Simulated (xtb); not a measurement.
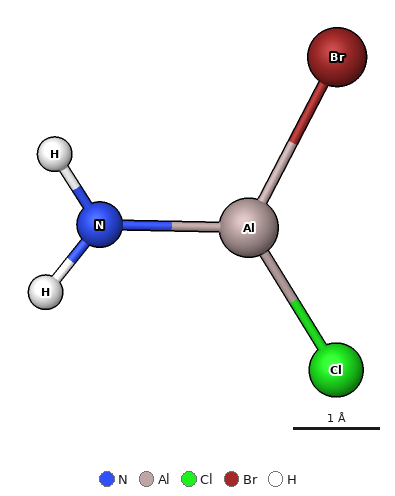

**Figure 1.** The structure as given in the input (ball-and-stick view, seen at a tilt). Sticks mark near contacts. Bond lengths as drawn: Al–Br 2.25 Å, Al–Cl 2.02 Å, Al–N 1.77 Å and H–N 1.01 Å.

## Frequency calculation of AlNH$_{2}$BrCl (part 1 of 2)

System: AlNH$_{2}$BrCl, SMILES [NH2][Al]([Cl])[Br].
Method: GFN2-xTB (xtb 6.7.1 later snapshot).

The geometry was optimised with GFN2-xTB.

The input (input.xyz)
```
6

N     -0.061964     1.021427    -0.054399
Al     0.132259    -0.730654     0.105124
Cl     1.399538    -1.620894     1.401193
Br    -1.168359    -1.941234    -1.276780
H      0.432011     1.725051     0.476407
H     -0.691386     1.482204    -0.697646
```

File .CHRG
```
0
```

File .UHF
```
0
```

Launch command:
```bash
xtb input.xyz --hess --raman --ptb > input.out 2> xtb.err
```

The program's output
```
* xtb version 6.7.1
   ID    Z sym.   atoms
    1    7 N      1
    2   13 Al     2
    3   17 Cl     3
    4   35 Br     4
    5    1 H      5, 6

           -------------------------------------------------
          |                Calculation Setup                |
           -------------------------------------------------

          program call               : xtb input.xyz --hess --raman --ptb
          coordinate file            : input.xyz
          omp threads                :                     1

           -------------------------------------------------
          |                 G F N 2 - x T B                 |
           -------------------------------------------------

      * Hamiltonian:
        H0-scaling (s, p, d)           1.850000    2.230000    2.230000
        zeta-weighting                 0.500000
      * Dispersion:
        s8                             2.700000
        a1                             0.520000
        a2                             5.000000
        s9                             5.000000
      * Repulsion:
        kExp                           1.500000    1.000000
        rExp                           1.000000
      * Coulomb:
        alpha                          2.000000
        third order                    shell-resolved
        anisotropic                    true
        a3                             3.000000
        a5                             4.000000
        cn-shift                       1.200000
        cn-exp                         4.000000
        max-rad                        5.000000

          ...................................................
          :                      SETUP                      :
          :.................................................:
          :  # basis functions                  36          :
          :  # atomic orbitals                  33          :
          :  # shells                           13          :
          :  # electrons                        24          :
          :  max. iterations                   250          :
          :  Hamiltonian                  GFN2-xTB          :
          :  restarted?                      false          :
          :  GBSA solvation                  false          :
          :  PC potential                    false          :
          :  electronic temp.          300.0000000     K    :
          :  accuracy                    1.0000000          :
          :  -> integral cutoff          0.2500000E+02      :
          :  -> integral neglect         0.1000000E-07      :
          :  -> SCF convergence          0.1000000E-05 Eh   :
          :  -> wf. convergence          0.1000000E-03 e    :
          :  Broyden damping             0.4000000          :
          :  net charge                          0          :
          :  unpaired electrons                  0          :
          ...................................................

 iter      E             dE          RMSdq      gap      omega  full diag
   1    -13.7932494 -0.137932E+02  0.187E+01    3.86       0.0  T
   2    -13.8511500 -0.579006E-01  0.875E+00    4.78       1.0  T
   3    -13.8740957 -0.229456E-01  0.615E+00    3.96       1.0  T
   4    -13.8814288 -0.733315E-02  0.152E+00    4.01       1.0  T
   5    -13.8801115  0.131731E-02  0.953E-01    4.35       1.0  T
   6    -13.8837409 -0.362941E-02  0.710E-01    4.18       1.0  T
   7    -13.8827819  0.958971E-03  0.714E-01    4.03       1.0  T
   8    -13.8841635 -0.138152E-02  0.349E-01    4.21       1.0  T
   9    -13.8843407 -0.177210E-03  0.188E-01    4.18       1.0  T
  10    -13.8843435 -0.282178E-05  0.844E-02    4.15       1.0  T
  11    -13.8843698 -0.262646E-04  0.435E-02    4.17       1.0  T
  12    -13.8843713 -0.153446E-05  0.260E-02    4.18       1.6  T
  13    -13.8843719 -0.602174E-06  0.106E-02    4.17       3.8  T
  14    -13.8843719 -0.408585E-07  0.373E-03    4.18      10.9  T
  15    -13.8843719  0.608612E-09  0.116E-03    4.18      35.2  T
  16    -13.8843719  0.412903E-08  0.139E-03    4.17      29.4  T
  17    -13.8843719 -0.813659E-08  0.307E-04    4.17     132.8  T
  18    -13.8843719 -0.276216E-09  0.134E-04    4.17     304.3  T

   *** convergence criteria satisfied after 18 iterations ***

         #    Occupation            Energy/Eh            Energy/eV
      -------------------------------------------------------------
         1        2.0000           -1.0647304             -28.9728
       ...           ...                  ...                  ...
         6        2.0000           -0.4644055             -12.6371
         7        2.0000           -0.4634303             -12.6106
         8        2.0000           -0.4607434             -12.5375
         9        2.0000           -0.4414098             -12.0114
        10        2.0000           -0.4333237             -11.7913
        11        2.0000           -0.4297263             -11.6934
        12        2.0000           -0.4115460             -11.1987 (HOMO)
        13                         -0.2581254              -7.0239 (LUMO)
        14                         -0.1594646              -4.3393
        15                         -0.0862329              -2.3465
        16                         -0.0616743              -1.6782
        17                         -0.0551992              -1.5020
       ...                                ...                  ...
        33                          1.6893368              45.9692
      -------------------------------------------------------------
                  HL-Gap            0.1534206 Eh            4.1748 eV
             Fermi-level           -0.3348357 Eh           -9.1113 eV

 SCC (total)                   0 d,  0 h,  0 min,  0.006 sec
 SCC setup                      ...        0 min,  0.000 sec (  1.012%)
 Dispersion                     ...        0 min,  0.000 sec (  0.364%)
 classical contributions        ...        0 min,  0.000 sec (  0.074%)
 integral evaluation            ...        0 min,  0.001 sec ( 11.499%)
 iterations                     ...        0 min,  0.004 sec ( 67.315%)
 molecular gradient             ...        0 min,  0.001 sec ( 18.751%)
 printout                       ...        0 min,  0.000 sec (  0.818%)

         :::::::::::::::::::::::::::::::::::::::::::::::::::::
         ::                     SUMMARY                     ::
         :::::::::::::::::::::::::::::::::::::::::::::::::::::
         :: total energy             -13.805492395267 Eh    ::
         :: gradient norm              0.000087595511 Eh/a0 ::
         :: HOMO-LUMO gap              4.174787840897 eV    ::
         ::.................................................::
         :: SCC energy               -13.884369076016 Eh    ::
         :: -> isotropic ES            0.053121946590 Eh    ::
         :: -> anisotropic ES         -0.000916152180 Eh    ::
         :: -> anisotropic XC         -0.013472702835 Eh    ::
         :: -> dispersion             -0.003878020185 Eh    ::
         :: repulsion energy           0.078876680749 Eh    ::
         :: add. restraining           0.000000000000 Eh    ::
         :: total charge               0.000000000000 e     ::
         :::::::::::::::::::::::::::::::::::::::::::::::::::::

           -------------------------------------------------
          |                Numerical Hessian                |
           -------------------------------------------------
step length          :   0.00500
SCC accuracy         :   0.30000
Hessian scale factor :   1.00000
frozen atoms in %    :   0.00000    0
RMS gradient         :   0.00009
estimated CPU  time      0.00 min
Hessian matrix computed using GFN2-xTB.

           -------------------------------------------------
          |                      P T B                      |
           -------------------------------------------------

                              @@@ @

Calculating vibrational intensities using PTB ...
estimated CPU  time      0.01 min
... done.

writing file <hessian>, containing the non-mass-weighted Hessian matrix in atomic units (Eₕ/Bohr²).

 projected vibrational frequencies (cm⁻¹)
eigval :       -0.00    -0.00    -0.00     0.00     0.00     0.00
eigval :      107.35   129.81   214.98   286.74   368.13   438.25
eigval :      500.17   623.64   826.47  1468.21  3429.78  3448.88
           -------------------------------------------------
          |                Property Printout                |
           -------------------------------------------------

    * Orbital Energies and Occupations

         #    Occupation            Energy/Eh            Energy/eV
      -------------------------------------------------------------
         1        2.0000           -1.0647304             -28.9728
         2        2.0000           -0.8336206             -22.6840
         3        2.0000           -0.6119204             -16.6512
         4        2.0000           -0.5339537             -14.5296
         5        2.0000           -0.5293746             -14.4050
         6        2.0000           -0.4644055             -12.6371
         7        2.0000           -0.4634302             -12.6106
         8        2.0000           -0.4607434             -12.5375
         9        2.0000           -0.4414098             -12.0114
        10        2.0000           -0.4333237             -11.7913
        11        2.0000           -0.4297263             -11.6934
        12        2.0000           -0.4115462             -11.1987 (HOMO)
        13                         -0.2581242              -7.0239 (LUMO)
        14                         -0.1594637              -4.3392
        15                         -0.0862324              -2.3465
        16                         -0.0616737              -1.6782
        17                         -0.0551987              -1.5020
        18                         -0.0334843              -0.9112
        19                         -0.0004496              -0.0122
        20                          0.0044335               0.1206
        21                          0.0087500               0.2381
        22                          0.0122848               0.3343
        23                          0.0254144               0.6916
       ...                                ...                  ...
        33                          1.6893377              45.9692
Molecule has the following symmetry elements: (sigma)
It seems to be the Cs point group
      -------------------------------------------------------------
                  HL-Gap            0.1534220 Eh            4.1748 eV
             Fermi-level           -0.3348352 Eh           -9.1113 eV

     #   Z          covCN         q      C6AA      α(0)
     1   7          2.504    -0.405    30.575     8.212
     2  13          2.348     0.360   104.212    21.594
     3  17          0.770    -0.144   103.486    15.561
     4  35          0.793    -0.172   189.409    22.189
     5   1          0.861     0.177     1.233     1.739
     6   1          0.861     0.185     1.185     1.705

 Mol. C6AA /au·bohr⁶  :       1718.131782
 Mol. C8AA /au·bohr⁸  :      93167.830249
 Mol. α(0) /au        :         71.000499
```

The xtb run behind this (6 atoms in its input) took 0.6 s of wall time on one thread of Arm Neoverse V2. The host was shared, so the time is rough.
